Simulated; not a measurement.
# Counting the atoms in a cell of BaTiS₃

BaTiS₃ in the cubic space group Pm3̄m; a = 4.828 Å. This is the relaxed structure, by PBE.

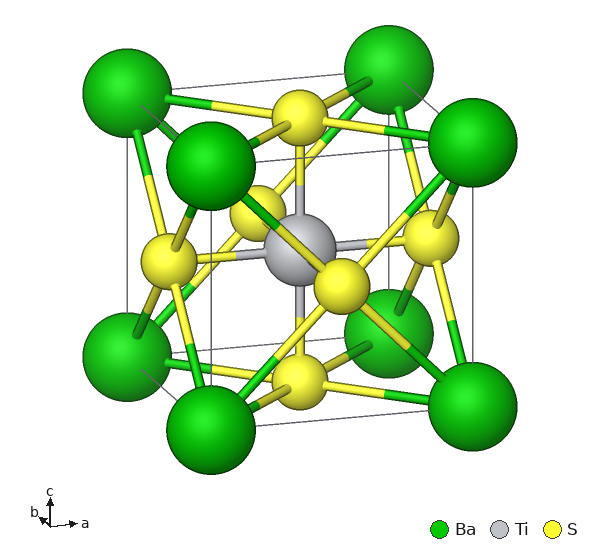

The picture shows more atoms than one cell owns: a corner is shared by eight cells, an edge by four and a face by two. That gives:

| element | place | drawn | share of each | atoms |
| --- | --- | --- | --- | --- |
| Ba | at a corner | 8 | 1/8 | 1 |
| Ti | inside | 1 | 1 | 1 |
| S | on a face | 6 | 1/2 | 3 |

So the cell holds 1 Ba, 1 Ti and 3 S, which is one formula unit of BaTiS₃.

Its volume is 112.56 Å³ and the atoms in it weigh 281.37 u, so the density is 281.37 × 1.6605 / 112.56 = 4.15 g/cm³.

This arrangement was built for the calculation; it isn't taken from a measured crystal.

Measured cost: 5.2 s on 4 threads of AMD EPYC 9R14 (Zen 4), shared host (cell relaxation, PBE, BaTiS3, 5 atoms, k-mesh 8×8×8, cutoff 420 eV).
